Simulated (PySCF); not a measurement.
# CH$_{6}$BO$_{2}$P: NMR shielding calculation

CH$_{6}$BO$_{2}$P, computed with GIAO PBE/pcSseg-2 NMR shielding, non-relativistic, gas phase (PySCF 2.14.0).

The geometry comes from this level: PBE0-D3(BJ)/def2-SVP. Figures and captions count atoms from 1; the log counts them from 0 in places.

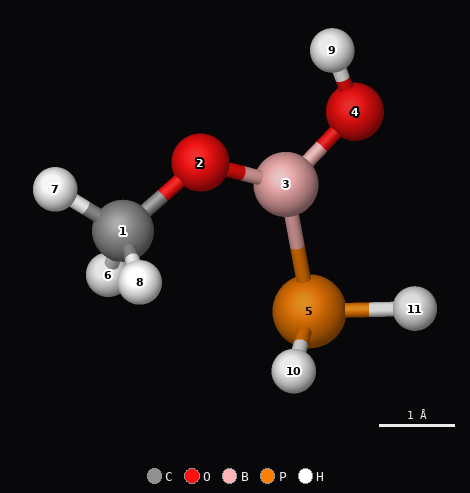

*The structure as given in the input (ball-and-stick view, seen at a tilt; atoms are numbered from 1 in the order of the input).*

Bond lengths as drawn: B–O 1.36 Å, B–P 1.94 Å, C–H 1.10 Å, C–O 1.40 Å, H–O 0.97 Å and H–P 1.42 to 1.43 Å.

Input file
```
{"job": {"kind": "nmr", "xc": "PBE", "basis": "pcSseg-2", "pop": false}, "charge": 0, "multiplicity": 1}
C      1.540940     0.079236     0.652192
O      0.502985     0.914421     0.215373
B     -0.720548     0.459210    -0.164172
O     -1.652379     1.366162    -0.547924
P     -1.238648    -1.410619    -0.051415
H      1.176406    -0.709507     1.333135
H      2.275641     0.691431     1.194296
H      2.051845    -0.401538    -0.199058
H     -1.306748     2.265564    -0.481891
H     -0.170428    -1.915272    -0.852987
H     -2.186183    -1.360532    -1.112351
```

The first line tells a small driver script what to run in PySCF; the rest is the geometry in Å.

Run on 1 CPU thread, shared host.

Launch command:
```bash
OMP_NUM_THREADS=1 python <driver script> task.json out
```

The program's output
```
coarse grid: 9688 points
cycle   1  E = -557.9859926184  dE =  4.749e-01  |g| = 9.615e-01  |ddm| = 2.186e+00
cycle   2  E = -557.4165864459  dE =  5.694e-01  |g| = 1.945e+00  |ddm| = 1.851e+00
cycle   3  E = -558.1469064761  dE = -7.303e-01  |g| = 1.547e-01  |ddm| = 1.492e+00
cycle   4  E = -558.1516438628  dE = -4.737e-03  |g| = 7.343e-02  |ddm| = 1.748e-01
cycle   5  E = -558.1529503466  dE = -1.306e-03  |g| = 1.673e-02  |ddm| = 6.613e-02
cycle   6  E = -558.1530036400  dE = -5.329e-05  |g| = 7.602e-03  |ddm| = 1.819e-02
cycle   7  E = -558.1530142550  dE = -1.061e-05  |g| = 3.152e-03  |ddm| = 6.143e-03
cycle   8  E = -558.1530159372  dE = -1.682e-06  |g| = 7.039e-04  |ddm| = 1.810e-03
final grid: 88992 points
cycle   9  E = -558.1537259807  dE = -1.352e-04  |g| = 1.167e-02  |ddm| = 4.787e-02
cycle  10  E = -558.1536700988  dE =  5.588e-05  |g| = 2.101e-02  |ddm| = 1.578e-02
cycle  11  E = -558.1537518130  dE = -8.171e-05  |g| = 2.091e-03  |ddm| = 1.001e-02
cycle  12  E = -558.1537527048  dE = -8.918e-07  |g| = 5.507e-04  |ddm| = 1.756e-03
cycle  13  E = -558.1537527646  dE = -5.979e-08  |g| = 2.532e-04  |ddm| = 5.778e-04
cycle  14  E = -558.1537527762  dE = -1.160e-08  |g| = 8.947e-05  |ddm| = 1.852e-04
cycle  15  E = -558.1537527777  dE = -1.460e-09  |g| = 1.604e-05  |ddm| = 6.131e-05
cycle  16  E = -558.1537527777  dE = -5.252e-11  |g| = 6.117e-06  |ddm| = 2.052e-05
```

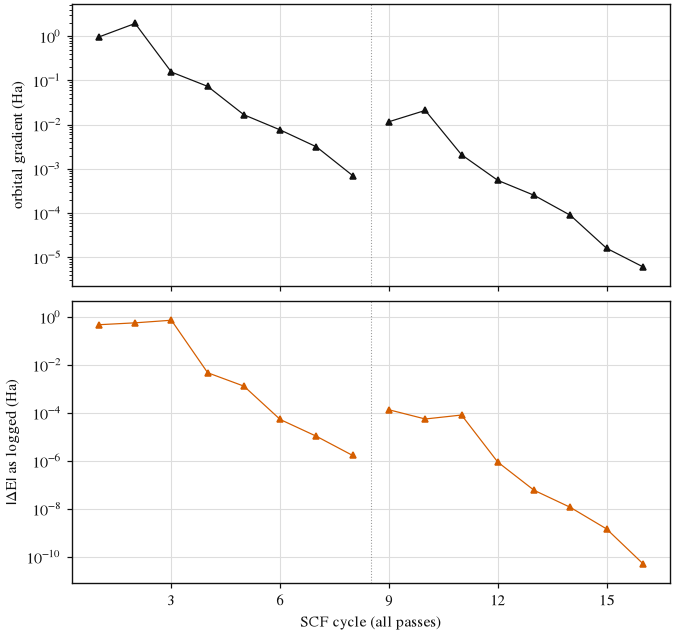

*Convergence of the self-consistent field: orbital gradient and size of the energy change against the SCF cycle. The dotted line marks the change from a coarse to the final integration grid.*

The first 8 cycles use a coarse grid, the final grid takes over at cycle 9, and the field converges after 16 cycles in all.

```
converged SCF energy = -558.1537527777

GIAO shielding tensors (ppm)
atom      isotropic    diamagn.    paramagn.     s11        s22        s33       span
  0 C      122.019     241.866    -119.847     92.757     96.714    176.586     83.829
  1 O      188.985     392.780    -203.794      3.651    270.086    293.219    289.569
  2 B       58.516     197.228    -138.712     38.242     58.712     78.593     40.351
  3 O      188.280     385.950    -197.669     80.135    239.281    245.425    165.291
  4 P      564.814     967.250    -402.435    503.631    583.728    607.085    103.454
  5 H       27.479      30.550      -3.071     23.601     26.887     31.950      8.349
  6 H       27.443      28.650      -1.207     23.581     25.724     33.024      9.443
  7 H       27.532      30.206      -2.674     24.371     25.369     32.855      8.484
  8 H       27.275      32.066      -4.791     22.160     23.059     36.604     14.444
  9 H       29.338      30.381      -1.043     24.521     28.010     35.482     10.961
 10 H       29.246      29.319      -0.073     24.619     26.908     36.211     11.592
```

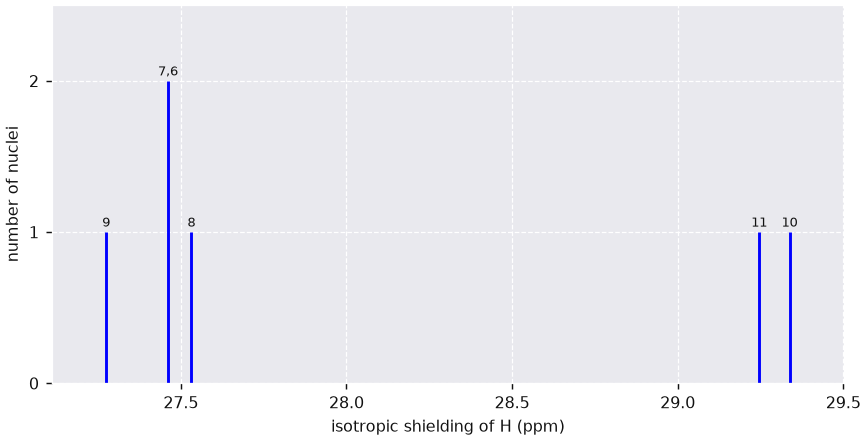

*Isotropic shieldings of the hydrogen nuclei in this fixed geometry, labelled by atom number; shielding grows to the right, so chemical shift grows to the left.*

The least shielded is H9 (27.3 ppm), the most shielded H10 (29.3 ppm).

Results in brief

| quantity | value |
| --- | --- |
| outcome | converged |
| total energy | −558.153753 hartree |
| HOMO | −6.17 eV |
| LUMO | −0.56 eV |
| dipole moment | 2.02 D |
| isotropic shielding, C | 122.0 ppm |
| isotropic shielding, O | 188.3 to 189.0 ppm |
| isotropic shielding, B | 58.5 ppm |
| isotropic shielding, P | 564.8 ppm |
| isotropic shielding, H | 27.3 to 29.3 ppm |
| wall time | 42 s |
| peak memory | 0.87 GiB |

Hardware: one thread of Arm Neoverse V1. The machine was shared with other jobs.
